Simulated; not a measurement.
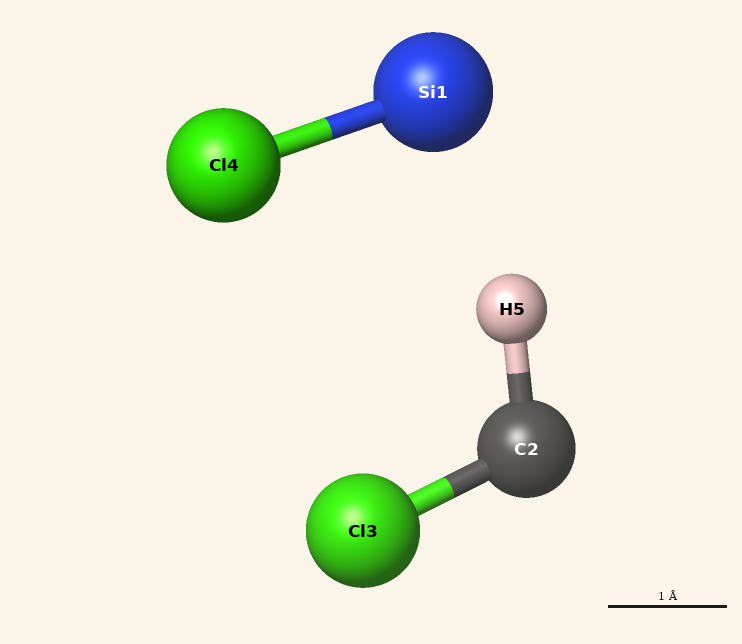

Numbered structure. The species has charge +1 and is a spin singlet. Computed geometry: PBE0-D4/def2-TZVP optimisation. No frequency run is at hand to confirm it as a minimum.

List the bonds and their lengths.

```csv
bond,length (Å)
Si1–Cl4,1.987
C2–Cl3,1.624
C2–H5,1.196
```

The PBE0-D4/def2-TZVP run behind this (5 atoms in its input) took 27 s on 2 threads of Arm Neoverse V2. The host was shared, so the time is rough. The program was a development build.
